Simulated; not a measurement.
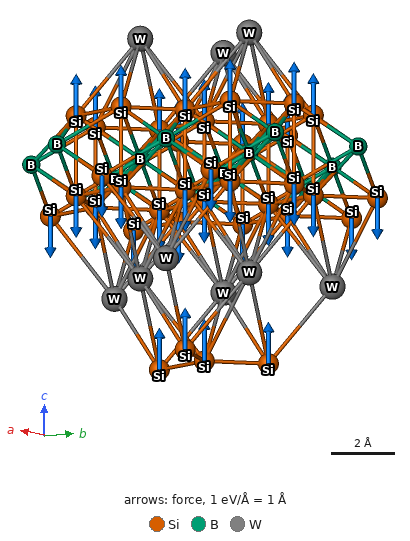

Starting geometry of a crystal of Si4BW (a generated structure, set up in P6/mmm) (coarse preliminary run) with the computed forces as blue arrows. Style: ball-and-stick. Shown: the atoms within 5.8 Å of the atom that moves most (axes of the cell of the calculation), from a free direction.

Level of theory: DFT PBE, scalar-relativistic, plane waves, PAW.

Input file:
```yaml
crystal:
  lattice:
    - [3.66848221, 0.0, 0.0]
    - [-1.8342411, 3.17699879, 0.0]
    - [0.0, 0.0, 7.8528807]
  atoms:
    - { symbol: Si, position: [0.33333333, 0.66666667, 0.33269592] }
    - { symbol: Si, position: [0.33333333, 0.66666667, 0.66730408] }
    - { symbol: Si, position: [0.66666667, 0.33333333, 0.66730408] }
    - { symbol: Si, position: [0.66666667, 0.33333333, 0.33269592] }
    - { symbol: B, position: [0.0, 0.0, 0.5] }
    - { symbol: W, position: [0.0, 0.0, 0.0] }
basis:
  ecutwfc: 420
kpoints:
  mp_grid: { grid: [6, 6, 2] }
hamiltonian:
  xc: pbe
scf:
  occupations: { method: gaussian, width: 0.1 }
  lower_state_search: "off"
output:
  forces: true
  stress: true
  eigenvalues: true
relax:
  adjacent_minimum: "off"
  f_tol: 0.04
  max_steps: 70
  cell: { stress_tol: 0.4 }
```

Command:
```bash
dft run input.yaml --threads 1 --pin off --max-ram 2560MiB --backend cpu --events-out ev --progress --plain --runs-dir out
```

> What follows when this structure is relaxed?

It isn't relaxed: the largest force vector, on Si atoms, is 1.38 eV/Å. The atoms end up moving mostly along the starting forces (cosine between the two patterns 1.00). The largest moves relative to the cell, 0.39 Å, are those of Si1, Si2, Si3 and Si4. Si4 goes along −c. B and W stay in place. The volume changes by −11.1 %, with a = b 3.668 → 4.528 Å (+23.4 %), c 7.853 → 4.583 Å (−41.6 %). Near-neighbour distances that change, for instance: Si1–Si2 5.225 → 2.274 Å, B5–W6 3.926 → 2.292 Å, Si1–W6 3.363 → 2.851 Å, Si1–Si4 2.118 → 2.614 Å. New near contacts form: B5–W6 (3.93 → 2.29 Å). The space group stays P6/mmm (No. 191). After 14 accepted moves (18 points after the start) the energy has fallen by 1251 meV per atom. The largest force component goes from 1.4 to 0.0082 eV/Å. The pressure goes from 9.78 to 0.08 GPa. The line search rejected the trial steps at points 11, 13 of the run, counted from 0. The SCF was repeated twice at an unchanged geometry on a basis and grid sized afresh for the cell, which shifted the energy by 15.0 meV per atom at most.

Limits of the set-up: the k-point mesh may be coarse for a cell with partly filled bands.

Timing: the PBE cell relaxation behind this (6 atoms in its input) took 83 s of wall time on one thread of AMD EPYC (Zen 3), with a peak memory of 0.39 GiB. The host was shared, so the time is rough. The program was a development build.
